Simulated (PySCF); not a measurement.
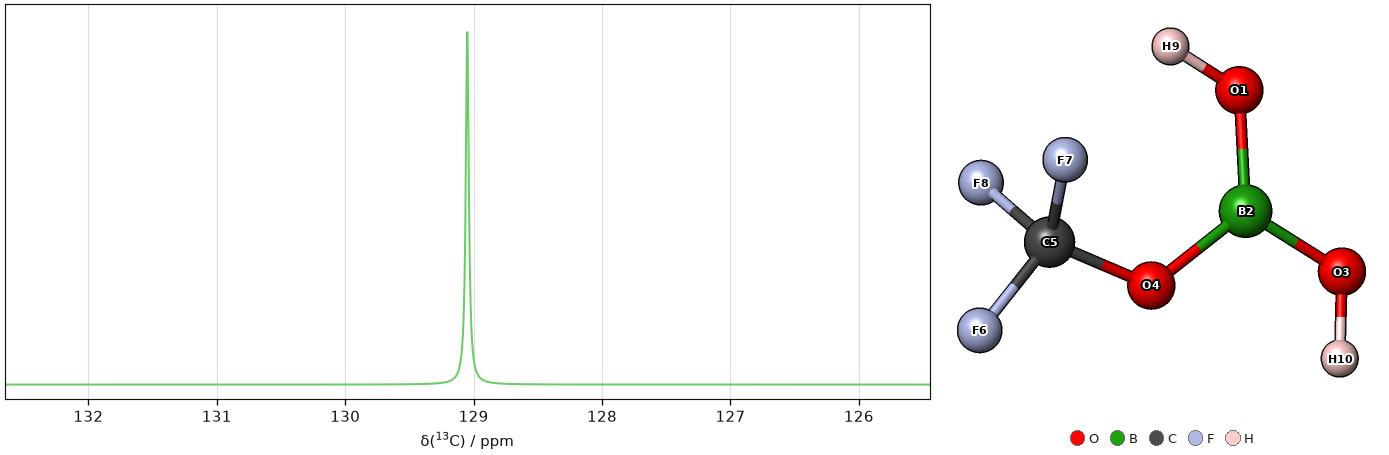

Spectrum and numbered structure of CH₂BF₃O₃, SMILES OB(O)OC(F)(F)F. GIAO shifts, PBE0/pcSseg-1, PySCF, at a GFN2-xTB geometry (no frequency check), against TMS for ¹³C computed at the same level. Gas phase, fully decoupled, line heights follow the number of nuclei, widths are arbitrary (no quadrupolar broadening); values of one conformer, averaged over nuclei that symmetry or rotation about single bonds exchange, these motions taken as fast; other conformers aren't averaged in.

### Where does the ¹³C line lie?

At 129.0 ppm (C5).

Caveats: the tight-binding geometry is rougher than a DFT one and adds to the error.

Run time: the PBE0/pcSseg-1 NMR shielding run behind this (10 atoms in its input) took 15 s on one thread of Arm Neoverse V1, with a peak memory of 0.68 GiB. The host was shared, so the time is rough.
